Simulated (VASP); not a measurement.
# Initial- and final-state core-level shifts of Al5Ir3

Aim: how the core levels of Al5Ir3 differ from atom to atom, with and without the screening of the hole.

Program: VASP 6.6.1. Level of theory: PBE; plane waves and PAW (Al, Ir), in the first sound run; inputs show where later runs differ. Results are calculated unless marked as measured.

## 1. The structure

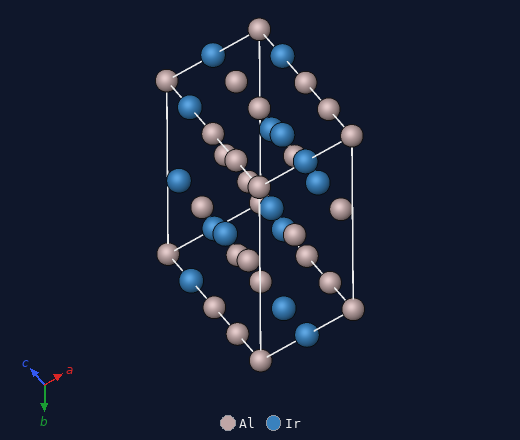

The cell as given, from a free direction (aluminium light grey, iridium blue). Some periodic images of atoms are drawn too.

## 2. Relaxation

The atoms are relaxed first inside the given cell, which is kept (ISIF = 0), since local probes depend on the positions.

INCAR reads:

```
SYSTEM = Al5Ir3
PREC = Normal
ENCUT = 330
EDIFF = 1E-05
NELM = 100
ISMEAR = 0
SIGMA = 0.1
LREAL = Auto
ALGO = Fast
GGA = PE
NBANDS = 58
LASPH = .TRUE.
LWAVE = .FALSE.
LCHARG = .FALSE.
KPAR = 8
IBRION = 2
NSW = 50
ISIF = 0
EDIFFG = -0.05
```

POSCAR reads:

```
Al5Ir3
1.0
   -7.9558933610      0.0000000000      0.0000000000
    5.9669200207     -5.9669200207      3.9779466805
    7.9558933610      7.9558933610      0.0000000000
Al Ir
10 6
Direct
    0.0000000000      0.5000000000      0.1250000000
    0.0000000000      0.5000000000      0.6250000000
    0.0000000000      0.0000000000      0.0000000000
    0.0000000000      0.0000000000      0.2500000000
    0.0000000000      0.0000000000      0.5000000000
    0.5000000000      0.5000000000      0.1250000000
    0.5000000000      0.5000000000      0.6250000000
    0.5000000000      0.5000000000      0.8750000000
    0.5000000000      0.0000000000      0.5000000000
    0.5000000000      0.0000000000      0.7500000000
    0.0000000000      0.5000000000      0.3750000000
    0.0000000000      0.5000000000      0.8750000000
    0.0000000000      0.0000000000      0.7500000000
    0.5000000000      0.5000000000      0.3750000000
    0.5000000000      0.0000000000      0.0000000000
    0.5000000000      0.0000000000      0.2500000000
```

KPOINTS reads:

```
Automatic mesh
0
Gamma
7 5 4
0 0 0
```

Potentials, in the order of the species: Al and Ir (PBE family, release 64).

Launch:

```bash
mpirun -np 8 vasp_std
```

The log of the run:

```text
[banner, memory and clock lines left out]
running    8 mpi-ranks, on    1 nodes
 distrk:  each k-point on    1 cores,    8 groups
 distr:  one band on    1 cores,    1 groups

 POSCAR found type information on POSCAR AlIr
 POSCAR found :  2 types and      16 ions
|                                                                             |
|           W    W    AA    RRRRR   N    N  II  N    N   GGGG   !!!           |
|           W    W   A  A   R    R  NN   N  II  NN   N  G    G  !!!           |
|           W    W  A    A  R    R  N N  N  II  N N  N  G       !!!           |
|           W WW W  AAAAAA  RRRRR   N  N N  II  N  N N  G  GGG   !            |
|           WW  WW  A    A  R   R   N   NN  II  N   NN  G    G                |
|           W    W  A    A  R    R  N    N  II  N    N   GGGG   !!!           |
|                                                                             |
|     For optimal performance we recommend to set                             |
|       NCORE = 2 up to number-of-cores-per-socket                            |
|     NCORE specifies how many cores store one orbital (NPAR=cpu/NCORE).      |
|     This setting can greatly improve the performance of VASP for DFT.       |
|     The default, NCORE=1 might be grossly inefficient on modern             |
|     multi-core architectures or massively parallel machines. Do your        |
|     Unfortunately you need to use the default for GW and RPA                |
|     calculations (for HF NCORE is supported but not extensively tested      |
|     yet).                                                                   |
|                                                                             |

 LDA part: xc-table for (Slater+PW92), standard interpolation
|                                                                             |
|           W    W    AA    RRRRR   N    N  II  N    N   GGGG   !!!           |
|           W    W   A  A   R    R  NN   N  II  NN   N  G    G  !!!           |
|           W    W  A    A  R    R  N N  N  II  N N  N  G       !!!           |
|           W WW W  AAAAAA  RRRRR   N  N N  II  N  N N  G  GGG   !            |
|           WW  WW  A    A  R   R   N   NN  II  N   NN  G    G                |
|           W    W  A    A  R    R  N    N  II  N    N   GGGG   !!!           |
|                                                                             |
|     Your reciprocal lattice and k-lattice belong to different lattice       |
|     classes:                                                                |
|                                                                             |
|        The reciprocal lattice is base-centered monoclinic,                  |
|        whereas your k-lattice is triclinic.                                 |
|                                                                             |
|     Results are often still useful ...                                      |
|                                                                             |

 POSCAR, INCAR and KPOINTS ok, starting setup
 FFT: planning ... GRIDC
 FFT: planning ... GRID_SOFT
 FFT: planning ... GRID
 WAVECAR not read
 entering main loop
       N       E                     dE             d eps       ncg     rms          rms(c)
DAV:   1     0.363212857698E+03    0.36321E+03   -0.24919E+04  8236   0.881E+02
DAV:   2    -0.647911249221E+02   -0.42800E+03   -0.39374E+03  8348   0.284E+02
DAV:   3    -0.101267795621E+03   -0.36477E+02   -0.33913E+02 10976   0.674E+01
DAV:   4    -0.102737323734E+03   -0.14695E+01   -0.14511E+01 10600   0.152E+01
DAV:   5    -0.102776272128E+03   -0.38948E-01   -0.38871E-01 10192   0.229E+00    0.259E+01
RMM:   6    -0.100093379371E+03    0.26829E+01   -0.28646E+01  8236   0.255E+01    0.124E+01
RMM:   7    -0.979904272980E+02    0.21030E+01   -0.40538E+00  8236   0.136E+01    0.571E+00
RMM:   8    -0.978403764565E+02    0.15005E+00   -0.11914E+00  8298   0.510E+00    0.342E+00
RMM:   9    -0.976686460292E+02    0.17173E+00   -0.48837E-01  8265   0.346E+00    0.124E+00
RMM:  10    -0.976741161510E+02   -0.54701E-02   -0.24871E-01  9390   0.150E+00    0.818E-01
RMM:  11    -0.976660037731E+02    0.81124E-02   -0.32949E-02  8369   0.758E-01    0.350E-01
RMM:  12    -0.976662806115E+02   -0.27684E-03   -0.11927E-02  8675   0.427E-01    0.255E-01
RMM:  13    -0.976659045830E+02    0.37603E-03   -0.35381E-03  8643   0.253E-01    0.130E-01
RMM:  14    -0.976659372549E+02   -0.32672E-04   -0.13583E-03  9397   0.126E-01    0.596E-02
RMM:  15    -0.976659349194E+02    0.23355E-05   -0.21490E-04  8534   0.688E-02    0.319E-02
RMM:  16    -0.976659366475E+02   -0.17281E-05   -0.85616E-05  7971   0.368E-02
   1 F= -.97665937E+02 E0= -.97646000E+02  d E =-.976659E+02
 curvature:   0.00 expect dE= 0.000E+00 dE for cont linesearch  0.000E+00
 trial: gam= 0.00000 g(F)=  0.969E+00 g(S)=  0.000E+00 ort = 0.000E+00 (trialstep = 0.100E+01)
 search vector abs. value=  0.969E+00
 bond charge predicted
       N       E                     dE             d eps       ncg     rms          rms(c)
DAV:   1    -0.982510140835E+02   -0.58508E+00   -0.14193E+02  8244   0.376E+01    0.196E+00
RMM:   2    -0.984428496641E+02   -0.19184E+00   -0.24122E+00  8236   0.933E+00    0.200E+00
RMM:   3    -0.985048773924E+02   -0.62028E-01   -0.95540E-01 10370   0.404E+00    0.112E+00
RMM:   4    -0.984993319631E+02    0.55454E-02   -0.74909E-02  9139   0.101E+00    0.108E+00
RMM:   5    -0.984921711309E+02    0.71608E-02   -0.93014E-03  8299   0.445E-01    0.853E-01
RMM:   6    -0.984856859680E+02    0.64852E-02   -0.39612E-02  8392   0.743E-01    0.267E-01
RMM:   7    -0.984865590236E+02   -0.87306E-03   -0.12401E-02  8598   0.509E-01    0.206E-01
RMM:   8    -0.984856049884E+02    0.95404E-03   -0.23122E-03  8359   0.255E-01    0.107E-01
RMM:   9    -0.984851443137E+02    0.46067E-03   -0.17635E-03  8236   0.149E-01    0.488E-02
RMM:  10    -0.984851551644E+02   -0.10851E-04   -0.28503E-04  8613   0.766E-02    0.339E-02
RMM:  11    -0.984851613282E+02   -0.61638E-05   -0.62177E-05  7390   0.334E-02
   2 F= -.98485161E+02 E0= -.98467162E+02  d E =-.819225E+00
[... from here on, the cycles between the ionic steps are left out ...]
   3 F= -.99263414E+02 E0= -.99246016E+02  d E =-.159748E+01
   4 F= -.99314422E+02 E0= -.99297860E+02  d E =-.164849E+01
   5 F= -.99585534E+02 E0= -.99569163E+02  d E =-.271112E+00
   6 F= -.99695680E+02 E0= -.99680256E+02  d E =-.381258E+00
   7 F= -.99853358E+02 E0= -.99838352E+02  d E =-.157678E+00
   8 F= -.99879164E+02 E0= -.99863606E+02  d E =-.183484E+00
   9 F= -.99944150E+02 E0= -.99928285E+02  d E =-.649862E-01
  10 F= -.99946840E+02 E0= -.99931046E+02  d E =-.676762E-01
  11 F= -.99988445E+02 E0= -.99973699E+02  d E =-.416048E-01
  12 F= -.99993531E+02 E0= -.99979340E+02  d E =-.466913E-01
  13 F= -.10002365E+03 E0= -.10001031E+03  d E =-.301231E-01
  14 F= -.10002479E+03 E0= -.10001162E+03  d E =-.312556E-01
  15 F= -.10003800E+03 E0= -.10002520E+03  d E =-.132166E-01
  16 F= -.10003804E+03 E0= -.10002523E+03  d E =-.132539E-01
  17 F= -.10004214E+03 E0= -.10002927E+03  d E =-.409617E-02
  18 F= -.10004223E+03 E0= -.10002938E+03  d E =-.419178E-02
 curvature:  -1.50 expect dE=-0.148E-02 dE for cont linesearch -0.172E-05
 trial: gam= 0.23453 g(F)=  0.991E-03 g(S)=  0.000E+00 ort = 0.769E-04 (trialstep = 0.247E+01)
 search vector abs. value=  0.131E-02
 bond charge predicted
       N       E                     dE             d eps       ncg     rms          rms(c)
DAV:   1    -0.100042908973E+03   -0.68070E-03   -0.76915E-01  8240   0.272E+00    0.818E-02
RMM:   2    -0.100043504528E+03   -0.59555E-03   -0.80148E-03  8236   0.450E-01    0.691E-02
RMM:   3    -0.100043686760E+03   -0.18223E-03   -0.22188E-03 10066   0.208E-01    0.495E-02
RMM:   4    -0.100043670370E+03    0.16391E-04   -0.29343E-04  9402   0.647E-02    0.425E-02
RMM:   5    -0.100043635171E+03    0.35198E-04   -0.70339E-05  7609   0.324E-02    0.248E-02
RMM:   6    -0.100043632203E+03    0.29687E-05   -0.10688E-04  7817   0.388E-02    0.123E-02
RMM:   7    -0.100043630237E+03    0.19662E-05   -0.19081E-05  5335   0.249E-02
  19 F= -.10004363E+03 E0= -.10003065E+03  d E =-.139754E-02
 trial-energy change:   -0.001398  1 .order   -0.001503   -0.002489   -0.000517
 step:   3.7167(harm=  3.1119)  dis= 0.00893  next Energy=  -100.043748 (dE=-0.151E-02)
 reached required accuracy - stopping structural energy minimisation
```

It took 20 min on 8 MPI ranks of Intel Xeon Platinum 8488C (Sapphire Rapids), shared host; peak memory 4.6 GiB; 2.6 h of CPU time.

Lines that name or quote the potential files are left out of all logs, and their timing lines are given in words.

OUTCAR, selected parts (step 2):

```text
ion  position               nearest neighbor table
   1  0.000  0.500  0.125-   9 2.81  16 2.81  10 2.81  15 2.81  11 2.81   8 2.81  12 2.81  14 2.81
                            13 2.81   5 2.81   5 2.81  13 2.81
   2  0.000  0.500  0.625-  10 2.81  15 2.81   9 2.81  16 2.81   8 2.81  14 2.81  11 2.81  12 2.81
                             4 2.81   3 2.81   4 2.81   3 2.81
   3  0.000  0.000  0.000-   6 2.81  14 2.81   7 2.81   8 2.81  16 2.81  10 2.81  13 2.81   4 2.81
                             2 2.81  11 2.81   2 2.81  11 2.81
   4  0.000  0.000  0.250-   7 2.81  14 2.81   6 2.81   8 2.81   5 2.81  15 2.81   3 2.81   9 2.81
                            12 2.81   2 2.81  12 2.81   2 2.81
   5  0.000  0.000  0.500-   7 2.81   8 2.81   6 2.81  14 2.81  13 2.81  16 2.81   4 2.81  10 2.81
                             1 2.81  12 2.81   1 2.81  12 2.81
   6  0.500  0.500  0.125-   4 2.81   5 2.81   3 2.81  13 2.81  14 2.81  12 2.81   8 2.81  11 2.81
                            10 2.81   9 2.81   9 2.81  10 2.81
   7  0.500  0.500  0.625-   3 2.81  13 2.81   4 2.81   5 2.81  14 2.81  11 2.81  12 2.81   8 2.81
                            16 2.81  15 2.81  16 2.81  15 2.81
   8  0.500  0.500  0.875-   3 2.81   4 2.81   5 2.81  13 2.81   7 2.81   2 2.81   1 2.81   6 2.81
                             9 2.81  16 2.81  16 2.81   9 2.81
   9  0.500  0.000  0.500-   2 2.81  12 2.81   1 2.81  11 2.81  16 2.81   4 2.81  10 2.81  13 2.81
                             6 2.81   8 2.81   8 2.81   6 2.81
  10  0.500  0.000  0.750-   1 2.81  12 2.81   2 2.81  11 2.81  15 2.81   5 2.81   9 2.81   3 2.81
                            14 2.81   6 2.81  14 2.81   6 2.81
  11  0.000  0.500  0.375-   9 2.81  10 2.81  15 2.81  16 2.81   2 2.81   6 2.81   7 2.81   1 2.81
                             3 2.81  13 2.81   3 2.81  13 2.81
  12  0.000  0.500  0.875-  15 2.81  16 2.81   9 2.81  10 2.81   2 2.81   7 2.81   6 2.81   1 2.81
                             5 2.81   4 2.81   5 2.81   4 2.81
  13  0.000  0.000  0.750-   6 2.81   8 2.81   7 2.81  14 2.81  15 2.81   9 2.81   3 2.81   5 2.81
                            11 2.81   1 2.81   1 2.81  11 2.81
  14  0.500  0.500  0.375-   5 2.81  13 2.81   3 2.81   4 2.81   2 2.81   1 2.81   6 2.81   7 2.81
                            15 2.81  10 2.81  15 2.81  10 2.81
  15  0.500  0.000  0.000-   1 2.81  11 2.81   2 2.81  12 2.81  16 2.81  13 2.81  10 2.81   4 2.81
                             7 2.81  14 2.81  14 2.81   7 2.81
  16  0.500  0.000  0.250-   2 2.81  11 2.81   1 2.81  12 2.81  15 2.81   3 2.81   9 2.81   5 2.81
                             8 2.81   7 2.81   7 2.81   8 2.81

  LATTYP: Found a base centered monoclinic cell.
 ALAT       =     9.7439395911
 B/A-ratio  =     1.1547005384
 C/A-ratio  =     0.5000000000
 COS(beta)  =    -0.3333333333

 Subroutine GETGRP returns: Found  1 space group operations
 (whereof  1 operations were pure point group operations)

The static configuration has the point symmetry C_1 .

 Found     71 irreducible k-points:

   k-points           NKPTS =     71   k-points in BZ     NKDIM =     71   number of bands    NBANDS=     58

   dimension x,y,z NGX =    36 NGY =   42 NGZ =   50
   dimension x,y,z NGXF=    72 NGYF=   84 NGZF=  100

   ENCUT  =  330.0 eV  24.25 Ry    4.92 a.u.  11.78 13.82 16.67*2*pi/ulx,y,z

   NELECT =      84.0000    total number of electrons

 k-points in reciprocal lattice and weights: Automatic mesh
   0.00000000  0.00000000  0.00000000       0.007
   0.14285714  0.00000000  0.00000000       0.014
   0.28571429 -0.00000000  0.00000000       0.014
   0.42857143 -0.00000000  0.00000000       0.014
   0.00000000  0.20000000  0.00000000       0.014
   0.14285714  0.20000000  0.00000000       0.014
   0.28571429  0.20000000  0.00000000       0.014
   0.42857143  0.20000000  0.00000000       0.014
  -0.42857143  0.20000000  0.00000000       0.014
[...]
-0.28571429  0.40000000  0.50000000       0.014
  -0.14285714  0.40000000  0.50000000       0.014

 average (electrostatic) potential at core
       1 -72.3567       2 -72.3628       3 -72.2206       4 -72.2252       5 -72.2351
       6 -72.2950       7 -72.2625       8 -72.1688       9 -72.0636      10 -71.8801
      11 -49.9522      12 -49.9058      13 -50.0278      14 -49.9747      15 -49.6290
      16 -49.9366

 E-fermi :   8.1270

 k-point     1 :       0.0000    0.0000    0.0000
  band No.  band energies     occupation
    ...
     38       7.1212      2.00000
     39       7.4315      2.00000
     40       7.4989      2.00000
     41       7.5151      2.00000
     42       8.0446      1.75596
     43       8.5097      0.00000
     44       8.8475      0.00000
     45       9.2388      0.00000
     46       9.7279      0.00000
     47      10.4980      0.00000
    ...

 k-point     2 :       0.1429    0.0000    0.0000
  band No.  band energies     occupation
    ...
     38       6.8740      2.00000
     39       7.0755      2.00000
     40       7.2320      2.00000
     41       7.3716      2.00000
     42       7.5732      2.00000
     43       8.7601      0.00000
     44       9.0808      0.00000
     45       9.5679      0.00000
     46       9.8399      0.00000
     47      10.0118      0.00000
    ...

 k-point     3 :       0.2857   -0.0000    0.0000
  band No.  band energies     occupation
    ...
     39       7.1550      2.00000
     40       7.3721      2.00000
     41       7.4885      2.00000
     42       8.0077      1.90842
     43       8.0508      1.71840
     44       8.4893      0.00000
     45       9.0684      0.00000
     46       9.2676      0.00000
     47       9.6707      0.00000
     48      10.0742      0.00000
    ...

  energy-cutoff  :      330.00
  volume of cell :      251.79
      direct lattice vectors                 reciprocal lattice vectors
    -7.955893361  0.000000000  0.000000000    -0.125692987  0.125692987  0.377078961
     5.966920021 -5.966920021  3.977946681     0.000000000  0.000000000  0.251385974
     7.955893361  7.955893361  0.000000000     0.000000000  0.125692987  0.188539480

 POSITION                                       TOTAL-FORCE (eV/Angst)
 -----------------------------------------------------------------------------------
     -3.82805     -1.63993      1.91245        -0.010071     -0.018176     -0.012714
      0.12620      2.06373      1.93701         0.000606      0.003819     -0.001410
      7.68040      7.85517      0.01647        -0.004183      0.008251      0.006846
      0.20759     -4.04522      3.96450         0.003916      0.012097      0.010833
      2.01399     -1.99255      3.87353        -0.006784     -0.007502      0.009565
     -0.04436     -2.08412      1.94167         0.006668     -0.003711     -0.010678
      3.76344      1.43585      2.13905         0.024674     -0.015030      0.017537
      5.76093      3.92097      2.10309        -0.001712     -0.022451      0.012988
      6.06668     -1.88916      3.96678        -0.004019      0.001991      0.005433
      2.09961      6.12991      0.05997        -0.020861     -0.000458     -0.012188
      6.30405      0.07637      2.17601         0.007018      0.020216     -0.012475
      2.01036      4.06206      1.68720        -0.003875      0.028267     -0.018527
      5.98265      5.59812      0.17437        -0.000379     -0.001775      0.027015
      1.51026     -0.08819      1.86809        -0.005284      0.010565      0.001762
      1.94790     -5.88727      3.94548         0.004330      0.001001     -0.014242
     -1.82218      2.39606      0.05791         0.009953     -0.017104     -0.009746
 -----------------------------------------------------------------------------------
    total drift:                               -0.034755      0.009037     -0.001419

  FREE ENERGIE OF THE ION-ELECTRON SYSTEM (eV)
  ---------------------------------------------------
  free  energy   TOTEN  =      -100.0436302366 eV

  energy  without entropy=     -100.0176719394  energy(sigma->0) =     -100.03065109

 reached required accuracy - stopping structural energy minimisation

[... 3 further parts left out ...]
```

CONTCAR:

```
Al5Ir3
   1.00000000000000
    -7.9558933610000002    0.0000000000000000    0.0000000000000000
     5.9669200206999999   -5.9669200206999999    3.9779466805000001
     7.9558933610000002    7.9558933610000002    0.0000000000000000
  Al              Ir
    10     6
Direct
     0.9961764540536785    0.4807640178599174    0.1544447621930372
     0.9739385890264571    0.4869369609991480    0.6245986754879814
     0.0281788607196708    0.0041410572850013    0.9904453644779736
     0.9603801432919256    0.9966189987974274    0.2390078762722151
     0.9570335407298358    0.9737513368120752    0.4798643248852781
     0.4757797562013364    0.4881080965362012    0.1041223181860798
     0.5140301462704062    0.5377281561645867    0.5837722145162917
     0.5617600541329667    0.5286865622455840    0.8893532544071742
     0.4957943201044856    0.9971919300925279    0.5104395447825422
     0.5291920860175757    0.0150746734323061    0.7817924906193187
     0.0377532838374628    0.5470194789518704    0.4198634462797687
     0.8940909392435995    0.4241377914438749    0.8286753880021693
     0.0174178574297400    0.0438338525113313    0.7365200726270889
     0.5035026407110879    0.4696114588649115    0.3411236889646886
     0.5029323140229254    0.9918384159860040    0.0038904809778545
     0.5520390142068460    0.0145572120172332    0.3120860973205378
```

[end of part 1 of 3]

[Lines on the potential files, build, host, timing and source positions are cut from VASP's logs without a mark.]

[Logs are printed without paths, hosts, clocks, repeated set-up lines and the standing remarks that a program may print on its own settings, such as how far it seeks lower states.]

[Hosts, paths, dates, database ids (printed as entryN), source tags and the programs' standing remarks are cut or masked in the printed files.]
